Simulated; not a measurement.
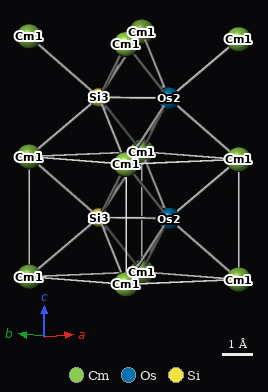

This is the input geometry for a relaxation of solid CmSiOs (built on the BaPtSb type) (coarse preliminary run). A ball-and-stick model of the cell of the calculation, repeated 1 × 1 × 2 with one cell outlined, seen from a free direction.

Case: volume 19.450 Å^3/atom.

All numbers below come from DFT PBEsol, scalar-relativistic, plane waves, PAW.

Input file:
```yaml
crystal:
  lattice:
    - [4.0828272878, 0.0, 0.0]
    - [-2.0414136439, 3.5358321505, 0.0]
    - [0.0, 0.0, 4.0419109465]
  atoms:
    - { symbol: Cm, position: [0.0, 0.0, 0.0], spin: 7.3 }
    - { symbol: Os, position: [0.6666666667, 0.3333333333, 0.5] }
    - { symbol: Si, position: [0.3333333333, 0.6666666667, 0.5] }
basis:
  ecutwfc: 420
  ecutrho_ratio: 4
kpoints:
  mp_grid: { grid: [6, 6, 4] }
hamiltonian:
  xc: pbesol
scf:
  occupations: { method: gaussian, width: 0.05 }
output:
  forces: true
  stress: true
  eigenvalues: true
  populations: true
magnetization:
  spin_polarized: true
relax:
  f_tol: 0.01
  max_steps: 40
  cell: { stress_tol: 0.1, fix: [volume] }
```

Where does the relaxation end?

Answer. After 1 accepted move (2 points after the start) the energy has fallen by 0.3 meV per atom. All forces vanish by symmetry, so only the cell relaxes. Pressure: 0.27 GPa at the start and −0.08 GPa at the end. The SCF was repeated once at an unchanged geometry on a basis and grid sized afresh for the cell, which shifted the energy by less than 0.05 meV per atom at most. The atoms keep their places relative to the cell (all moves are under 0.005 Å). The drawn cell changes at constant volume: a = b 4.083 → 4.093 Å (+0.2 %), c 4.042 → 4.022 Å (−0.5 %). Among the contacts that change: Os2–Si3 2.357 → 2.363 Å. The space group stays P-6m2 (No. 187). The run may lie on a higher electronic state than the lowest, so the end point isn't shown to be the ground-state structure.

Step by step:

| step | E − E(0), meV/atom | pressure, GPa | note |
| --- | --- | --- | --- |
| 0 | 0.00 | 0.27 |  |
| 1 | -0.26 | -0.08 |  |
| 2 | -0.27 | -0.08 | same geometry, new basis |

The structure at the end:

```xyz
3
Lattice="4.0930 0.0000 0.0000 -2.0465 3.5446 0.0000 0.0000 0.0000 4.0219" Properties=species:S:1:pos:R:3 pbc="T T T"
Cm   -2.0465    3.5446    0.0000
Os    2.0465    1.1815    2.0110
Si    0.0000    2.3631    2.0110
```

Limits of the set-up: the k-point mesh may be coarse for a cell with partly filled bands.

Run time: a run of the PBEsol fixed-volume relaxation behind this (3 atoms in its input) needed 12 s (wall time) on 4 threads (processor not recorded). Command: `dft run input.yaml --threads 4 --pin off --max-ram 4096MiB --backend cpu --events-out ev --progress --plain --runs-dir out`. The program was a development build.
